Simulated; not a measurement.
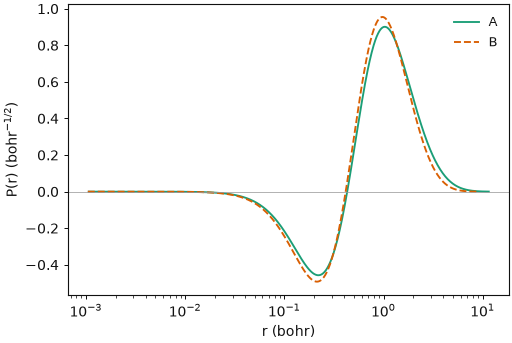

Two nuclei with the same 47 electrons, [Kr] 4d10 5s1 (high spin), were computed: Ag; Cd⁺. Level of theory: non-relativistic Kohn-Sham, exchange-only LDA, spin-polarised, spherical densities, point nucleus. Computed with the in-house radial solver.

The plot shows P(r) = r R(r) of the 4d down orbital in both runs.

Q: Assign A and B.

Answer: A is Ag (⟨r⟩ = 1.40 bohr, eigenvalue −6.69 eV); B is Cd⁺ (⟨r⟩ = 1.26 bohr, eigenvalue −19.7 eV). The larger nuclear charge pulls the orbital in.

Of two timed runs behind this, the shorter took 0.19 s of wall time and the longer 0.22 s, on one thread (processor not recorded).
